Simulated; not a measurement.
ZrH3O3F: molecular dynamics (part 4 of 4)

The same run, continued: ZrH3O3F; RHF/def2-SVP. It belongs to a series of runs on one base structure; here: dynamics from the start.

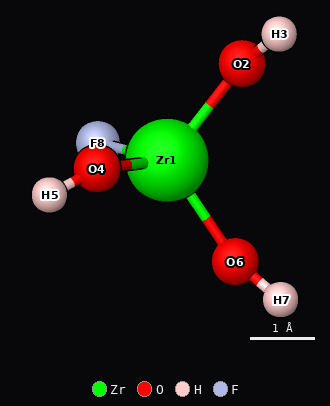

Figure 1. The geometry at step 89 of the log (ball-and-stick view, seen at a tilt; atoms are numbered from 1 in the order of the input).

### Trajectory as extended XYZ, continued
```
8
Properties=species:S:1:pos:R:3:forces:R:3 step=76 time_fs=19.0 energy=-10131.54968 temperature=182.7
Zr   -0.2337   -0.2639   -0.0327    0.1976   0.3023   0.8829
O    -0.2830   -0.1943    1.9174    0.0250   0.1859  -0.3063
H    -0.0462    0.1791    2.7533   -0.1169  -0.2276  -0.2229
O     1.6482   -0.2945   -0.4964    0.4052  -0.1581  -0.9405
H     2.3330   -0.3956   -1.1547   -0.4779   0.1244   0.6898
O    -1.0911    1.3133   -0.7534    0.1529  -0.1531   0.0983
H    -1.3375    2.2177   -0.8020   -0.0949   0.0843  -0.1176
F    -1.1241   -1.8330   -0.6942   -0.0910  -0.1582  -0.0837
8
Properties=species:S:1:pos:R:3:forces:R:3 step=77 time_fs=19.2 energy=-10131.53811 temperature=181.1
Zr   -0.2338   -0.2640   -0.0329    0.2135   0.2951   0.8794
O    -0.2832   -0.1942    1.9174    0.0978   0.2903  -0.0671
H    -0.0378    0.1819    2.7547   -0.1894  -0.3334  -0.4609
O     1.6488   -0.2944   -0.4961    0.6949  -0.2014  -1.2252
H     2.3368   -0.3967   -1.1617   -0.7810   0.1684   0.9799
O    -1.0904    1.3135   -0.7531    0.0975   0.0473   0.0827
H    -1.3340    2.2221   -0.8005   -0.0428  -0.1101  -0.1060
F    -1.1246   -1.8328   -0.6952   -0.0904  -0.1563  -0.0828
8
Properties=species:S:1:pos:R:3:forces:R:3 step=78 time_fs=19.5 energy=-10131.52305 temperature=156.5
Zr   -0.2340   -0.2642   -0.0331    0.2262   0.2902   0.8733
O    -0.2835   -0.1941    1.9173    0.1748   0.3947   0.1708
H    -0.0292    0.1847    2.7560   -0.2660  -0.4393  -0.6968
O     1.6494   -0.2945   -0.4956    0.9342  -0.2381  -1.4642
H     2.3401   -0.3978   -1.1678   -1.0330   0.2057   1.2241
O    -1.0898    1.3139   -0.7529    0.0435   0.2505   0.0685
H    -1.3308    2.2266   -0.7994    0.0094  -0.3105  -0.0944
F    -1.1251   -1.8328   -0.6960   -0.0890  -0.1533  -0.0813
8
Properties=species:S:1:pos:R:3:forces:R:3 step=79 time_fs=19.8 energy=-10131.50594 temperature=132.0
Zr   -0.2342   -0.2643   -0.0333    0.2354   0.2871   0.8666
O    -0.2838   -0.1940    1.9172    0.2508   0.4922   0.3925
H    -0.0211    0.1871    2.7574   -0.3416  -0.5383  -0.9157
O     1.6499   -0.2944   -0.4952    1.1311  -0.2689  -1.6624
H     2.3432   -0.3989   -1.1728   -1.2406   0.2369   1.4266
O    -1.0893    1.3142   -0.7527   -0.0062   0.4446   0.0557
H    -1.3279    2.2311   -0.7982    0.0584  -0.5038  -0.0835
F    -1.1256   -1.8328   -0.6968   -0.0874  -0.1499  -0.0798
8
Properties=species:S:1:pos:R:3:forces:R:3 step=80 time_fs=20.0 energy=-10131.48849 temperature=123.7
Zr   -0.2343   -0.2645   -0.0334    0.2455   0.2810   0.8600
O    -0.2842   -0.1939    1.9171    0.3171   0.5715   0.5711
H    -0.0132    0.1893    2.7580   -0.4074  -0.6188  -1.0914
O     1.6504   -0.2945   -0.4947    1.2898  -0.2952  -1.8250
H     2.3459   -0.4001   -1.1769   -1.4105   0.2636   1.5934
O    -1.0888    1.3146   -0.7523   -0.0505   0.6217   0.0437
H    -1.3249    2.2352   -0.7971    0.1012  -0.6785  -0.0741
F    -1.1260   -1.8328   -0.6975   -0.0852  -0.1454  -0.0778
8
Properties=species:S:1:pos:R:3:forces:R:3 step=82 time_fs=20.5 energy=-10131.45993 temperature=128.3
Zr   -0.2347   -0.2647   -0.0336    0.2594   0.2674   0.8398
O    -0.2849   -0.1934    1.9170    0.4189   0.6707   0.7938
H     0.0030    0.1921    2.7568   -0.5071  -0.7207  -1.3081
O     1.6516   -0.2947   -0.4934    1.4860  -0.3320  -2.0387
H     2.3495   -0.4028   -1.1825   -1.6328   0.3012   1.8161
O    -1.0877    1.3156   -0.7515   -0.1025   0.8612   0.0279
H    -1.3177    2.2423   -0.7955    0.1542  -0.9194  -0.0607
F    -1.1273   -1.8330   -0.6991   -0.0760  -0.1285  -0.0702
8
Properties=species:S:1:pos:R:3:forces:R:3 step=83 time_fs=20.8 energy=-10131.45245 temperature=119.5
Zr   -0.2349   -0.2649   -0.0338    0.2669   0.2621   0.8283
O    -0.2853   -0.1932    1.9170    0.4509   0.6920   0.8389
H     0.0104    0.1929    2.7552   -0.5378  -0.7432  -1.3528
O     1.6524   -0.2947   -0.4927    1.5029  -0.3385  -2.0745
H     2.3497   -0.4035   -1.1840   -1.6684   0.3082   1.8570
O    -1.0873    1.3163   -0.7511   -0.1114   0.9263   0.0243
H    -1.3136    2.2451   -0.7950    0.1665  -0.9900  -0.0562
F    -1.1280   -1.8331   -0.7000   -0.0696  -0.1169  -0.0652
8
Properties=species:S:1:pos:R:3:forces:R:3 step=84 time_fs=21.0 energy=-10131.45224 temperature=110.2
Zr   -0.2351   -0.2650   -0.0338    0.2752   0.2581   0.8166
O    -0.2857   -0.1929    1.9170    0.4625   0.6877   0.8233
H     0.0171    0.1937    2.7523   -0.5479  -0.7400  -1.3378
O     1.6534   -0.2948   -0.4920    1.4518  -0.3346  -2.0487
H     2.3486   -0.4037   -1.1843   -1.6386   0.3048   1.8363
O    -1.0870    1.3169   -0.7506   -0.1123   0.9614   0.0226
H    -1.3100    2.2474   -0.7950    0.1720  -1.0328  -0.0526
F    -1.1287   -1.8333   -0.7008   -0.0626  -0.1045  -0.0597
8
Properties=species:S:1:pos:R:3:forces:R:3 step=85 time_fs=21.2 energy=-10131.45939 temperature=124.6
Zr   -0.2353   -0.2652   -0.0339    0.2864   0.2576   0.8052
O    -0.2859   -0.1926    1.9171    0.4512   0.6560   0.7452
H     0.0232    0.1941    2.7483   -0.5350  -0.7091  -1.2607
O     1.6545   -0.2950   -0.4912    1.3302  -0.3199  -1.9581
H     2.3459   -0.4036   -1.1835   -1.5411   0.2905   1.7507
O    -1.0867    1.3177   -0.7501   -0.1050   0.9615   0.0234
H    -1.3068    2.2490   -0.7948    0.1701  -1.0426  -0.0508
F    -1.1294   -1.8334   -0.7015   -0.0568  -0.0940  -0.0550
8
Properties=species:S:1:pos:R:3:forces:R:3 step=86 time_fs=21.5 energy=-10131.47140 temperature=124.8
Zr   -0.2355   -0.2654   -0.0340    0.3021   0.2591   0.7947
O    -0.2859   -0.1924    1.9172    0.4181   0.5997   0.6137
H     0.0288    0.1941    2.7433   -0.5005  -0.6536  -1.1305
O     1.6557   -0.2952   -0.4906    1.1555  -0.2972  -1.8182
H     2.3422   -0.4031   -1.1819   -1.3935   0.2682   1.6160
O    -1.0864    1.3184   -0.7495   -0.0884   0.9210   0.0270
H    -1.3037    2.2498   -0.7945    0.1589  -1.0119  -0.0515
F    -1.1300   -1.8335   -0.7021   -0.0523  -0.0854  -0.0511
8
Properties=species:S:1:pos:R:3:forces:R:3 step=87 time_fs=21.8 energy=-10131.48608 temperature=146.7
Zr   -0.2358   -0.2656   -0.0340    0.3161   0.2619   0.7803
O    -0.2858   -0.1920    1.9172    0.3697   0.5272   0.4499
H     0.0341    0.1940    2.7377   -0.4505  -0.5818  -0.9654
O     1.6568   -0.2954   -0.4901    0.9399  -0.2672  -1.6360
H     2.3376   -0.4022   -1.1798   -1.2043   0.2386   1.4389
O    -1.0862    1.3192   -0.7488   -0.0580   0.8223   0.0346
H    -1.3007    2.2496   -0.7939    0.1348  -0.9243  -0.0554
F    -1.1305   -1.8336   -0.7029   -0.0477  -0.0767  -0.0468
8
Properties=species:S:1:pos:R:3:forces:R:3 step=89 time_fs=22.2 energy=-10131.51446 temperature=156.4
Zr   -0.2362   -0.2661   -0.0341    0.3322   0.2720   0.7419
O    -0.2860   -0.1912    1.9171    0.2445   0.3530   0.0685
H     0.0449    0.1935    2.7247   -0.3203  -0.4089  -0.5757
O     1.6588   -0.2958   -0.4894    0.3906  -0.1899  -1.1428
H     2.3267   -0.4003   -1.1736   -0.7033   0.1618   0.9549
O    -1.0859    1.3210   -0.7474    0.0271   0.5150   0.0582
H    -1.2959    2.2474   -0.7928    0.0660  -0.6464  -0.0686
F    -1.1316   -1.8338   -0.7044   -0.0368  -0.0566  -0.0365
8
Properties=species:S:1:pos:R:3:forces:R:3 step=90 time_fs=22.5 energy=-10131.52421 temperature=159.5
Zr   -0.2364   -0.2664   -0.0341    0.3402   0.2706   0.7243
O    -0.2859   -0.1908    1.9171    0.1745   0.2626  -0.1275
H     0.0502    0.1933    2.7183   -0.2480  -0.3191  -0.3774
O     1.6598   -0.2960   -0.4892    0.0651  -0.1440  -0.8409
H     2.3207   -0.3993   -1.1698   -0.4021   0.1160   0.6573
O    -1.0855    1.3218   -0.7468    0.0760   0.3236   0.0715
H    -1.2940    2.2454   -0.7926    0.0236  -0.4670  -0.0775
F    -1.1321   -1.8342   -0.7052   -0.0292  -0.0427  -0.0298
8
Properties=species:S:1:pos:R:3:forces:R:3 step=91 time_fs=22.8 energy=-10131.52905 temperature=161.5
Zr   -0.2367   -0.2666   -0.0342    0.3502   0.2660   0.7100
O    -0.2859   -0.1903    1.9171    0.1043   0.1753  -0.3168
H     0.0555    0.1933    2.7122   -0.1757  -0.2324  -0.1883
O     1.6608   -0.2962   -0.4889   -0.2864  -0.0942  -0.5104
H     2.3146   -0.3984   -1.1658   -0.0759   0.0665   0.3311
O    -1.0852    1.3226   -0.7461    0.1241   0.1308   0.0843
H    -1.2920    2.2434   -0.7921   -0.0192  -0.2841  -0.0870
F    -1.1327   -1.8346   -0.7059   -0.0214  -0.0279  -0.0230
8
Properties=species:S:1:pos:R:3:forces:R:3 step=92 time_fs=23.0 energy=-10131.52862 temperature=161.2
Zr   -0.2369   -0.2667   -0.0342    0.3639   0.2576   0.6938
O    -0.2860   -0.1897    1.9171    0.0364   0.0931  -0.4913
H     0.0608    0.1936    2.7061   -0.1054  -0.1507  -0.0117
O     1.6620   -0.2964   -0.4886   -0.6619  -0.0406  -0.1530
H     2.3085   -0.3974   -1.1616    0.2721   0.0135  -0.0212
O    -1.0848    1.3233   -0.7454    0.1639  -0.0311   0.0946
H    -1.2904    2.2418   -0.7913   -0.0553  -0.1291  -0.0953
F    -1.1332   -1.8350   -0.7066   -0.0136  -0.0128  -0.0159
8
Properties=species:S:1:pos:R:3:forces:R:3 step=93 time_fs=23.2 energy=-10131.52317 temperature=151.2
Zr   -0.2372   -0.2668   -0.0342    0.3775   0.2484   0.6745
O    -0.2862   -0.1891    1.9170   -0.0333   0.0119  -0.6594
H     0.0658    0.1941    2.6999   -0.0333  -0.0697   0.1614
O     1.6631   -0.2967   -0.4882   -1.0468   0.0147   0.2188
H     2.3026   -0.3967   -1.1573    0.6299  -0.0410  -0.3877
O    -1.0845    1.3240   -0.7447    0.1987  -0.1726   0.1037
H    -1.2888    2.2405   -0.7903   -0.0867   0.0063  -0.1025
F    -1.1337   -1.8353   -0.7074   -0.0060   0.0020  -0.0088
8
Properties=species:S:1:pos:R:3:forces:R:3 step=94 time_fs=23.5 energy=-10131.51305 temperature=144.7
Zr   -0.2375   -0.2668   -0.0343    0.3907   0.2382   0.6539
O    -0.2863   -0.1884    1.9169   -0.1103  -0.0744  -0.8347
H     0.0706    0.1944    2.6938    0.0461   0.0167   0.3433
O     1.6642   -0.2970   -0.4879   -1.4312   0.0705   0.5942
H     2.2971   -0.3962   -1.1530    0.9878  -0.0959  -0.7579
O    -1.0842    1.3247   -0.7440    0.2365  -0.3274   0.1135
H    -1.2868    2.2392   -0.7894   -0.1211   0.1556  -0.1106
F    -1.1341   -1.8356   -0.7081    0.0015   0.0168  -0.0018
8
Properties=species:S:1:pos:R:3:forces:R:3 step=95 time_fs=23.8 energy=-10131.49858 temperature=137.1
Zr   -0.2378   -0.2668   -0.0343    0.4066   0.2300   0.6340
O    -0.2865   -0.1878    1.9167   -0.1973  -0.1687  -1.0239
H     0.0750    0.1945    2.6876    0.1353   0.1111   0.5394
O     1.6653   -0.2972   -0.4875   -1.8062   0.1249   0.9632
H     2.2919   -0.3954   -1.1492    1.3354  -0.1492  -1.1214
O    -1.0840    1.3254   -0.7434    0.2742  -0.4841   0.1232
H    -1.2845    2.2379   -0.7883   -0.1555   0.3068  -0.1187
F    -1.1344   -1.8359   -0.7087    0.0075   0.0292   0.0042
8
Properties=species:S:1:pos:R:3:forces:R:3 step=97 time_fs=24.2 energy=-10131.46327 temperature=130.6
Zr   -0.2386   -0.2669   -0.0342    0.4362   0.2230   0.6018
O    -0.2866   -0.1865    1.9166   -0.3687  -0.3469  -1.3756
H     0.0833    0.1946    2.6763    0.3103   0.2888   0.9018
O     1.6674   -0.2975   -0.4860   -2.4292   0.2121   1.5893
H     2.2820   -0.3926   -1.1445    1.9086  -0.2343  -1.7390
O    -1.0837    1.3270   -0.7420    0.3446  -0.7807   0.1414
H    -1.2797    2.2362   -0.7855   -0.2180   0.5895  -0.1330
F    -1.1351   -1.8362   -0.7100    0.0162   0.0484   0.0132
8
Properties=species:S:1:pos:R:3:forces:R:3 step=98 time_fs=24.5 energy=-10131.44708 temperature=110.8
Zr   -0.2391   -0.2670   -0.0341    0.4516   0.2181   0.5896
O    -0.2868   -0.1859    1.9166   -0.4564  -0.4344  -1.5446
H     0.0874    0.1943    2.6711    0.3996   0.3758   1.0767
O     1.6682   -0.2977   -0.4852   -2.6387   0.2393   1.8052
H     2.2782   -0.3912   -1.1435    2.0971  -0.2603  -1.9512
O    -1.0835    1.3277   -0.7411    0.3675  -0.8841   0.1459
H    -1.2771    2.2359   -0.7847   -0.2396   0.6907  -0.1380
F    -1.1353   -1.8363   -0.7107    0.0187   0.0548   0.0164
8
Properties=species:S:1:pos:R:3:forces:R:3 step=99 time_fs=24.8 energy=-10131.43609 temperature=100.4
Zr   -0.2395   -0.2670   -0.0340    0.4630   0.2089   0.5762
O    -0.2869   -0.1854    1.9166   -0.5313  -0.5061  -1.6783
H     0.0920    0.1940    2.6662    0.4764   0.4474   1.2192
O     1.6689   -0.2980   -0.4843   -2.7421   0.2500   1.9148
H     2.2755   -0.3896   -1.1438    2.1848  -0.2696  -2.0579
O    -1.0832    1.3282   -0.7403    0.3823  -0.9561   0.1478
H    -1.2741    2.2358   -0.7841   -0.2546   0.7637  -0.1418
F    -1.1355   -1.8365   -0.7113    0.0215   0.0618   0.0198
8
Properties=species:S:1:pos:R:3:forces:R:3 step=100 time_fs=25.0 energy=-10131.43277 temperature=105.3
Zr   -0.2398   -0.2671   -0.0338    0.4688   0.1976   0.5619
O    -0.2870   -0.1850    1.9165   -0.5955  -0.5645  -1.7819
H     0.0969    0.1940    2.6615    0.5421   0.5059   1.3342
O     1.6692   -0.2984   -0.4834   -2.7055   0.2387   1.8787
H     2.2747   -0.3875   -1.1453    2.1388  -0.2565  -2.0197
O    -1.0827    1.3287   -0.7395    0.3931  -1.0132   0.1485
H    -1.2708    2.2360   -0.7835   -0.2662   0.8234  -0.1448
F    -1.1358   -1.8367   -0.7119    0.0242   0.0687   0.0231
```

The run was set up as follows.

### The input
```yaml
crystal:
  periodic: [false, false, false]
  atoms:
    - { symbol: Zr, position_ang: [-0.216897, -0.241131, -0.023432] }
    - { symbol: O, position_ang: [-0.352641, -0.207345, 1.897509] }
    - { symbol: H, position_ang: [-0.406803, -0.164207, 2.834005] }
    - { symbol: O, position_ang: [1.629975, -0.291491, -0.568022] }
    - { symbol: H, position_ang: [2.535145, -0.294249, -0.817967] }
    - { symbol: O, position_ang: [-1.106281, 1.286812, -0.787773] }
    - { symbol: H, position_ang: [-1.52595, 2.047448, -1.144341] }
    - { symbol: F, position_ang: [-1.086047, -1.837537, -0.668479] }
basis:
  gaussian: { orbitals: def2-SVP }
hamiltonian:
  xc: hf
md:
  timestep: 0.25
  n_steps: 100
  ensemble: nvt_langevin
  temperature: 300.0
  initial_velocities: maxwell_boltzmann
  seed: 683419
  friction: 0.02
```

Command:
```bash
dft run input.yaml --threads 1 --pin off --max-ram 2048MiB --backend cpu --events-out ev --progress --plain --runs-dir out
```

### Summary

| quantity | value |
| --- | --- |
| outcome | finished |
| mean temperature over the second half | 157 K |
| trajectory | 100 steps, 25 fs |
| ensemble | nvt_langevin |
| temperature in the input | 300.0 K |
| time step | 0.25 fs |
| potential energy (last step) | −10131.4328 eV |
| mean-field energy (last step) | −10131.4328 eV |
| largest force (length of the vector) (last step) | 3.302 eV/Å |
| hardware | 1 thread of Arm Neoverse V1, 24 GiB of memory available, shared host |
| wall time | 3.7 min |
| peak memory | 0.19 GiB |

So short a trajectory is not equilibrated. The logged temperature at the start can lie below the typed one, since it is counted over all degrees of freedom. The mean temperature stays far from the 300 K of the thermostat over the second half: the run isn't equilibrated.
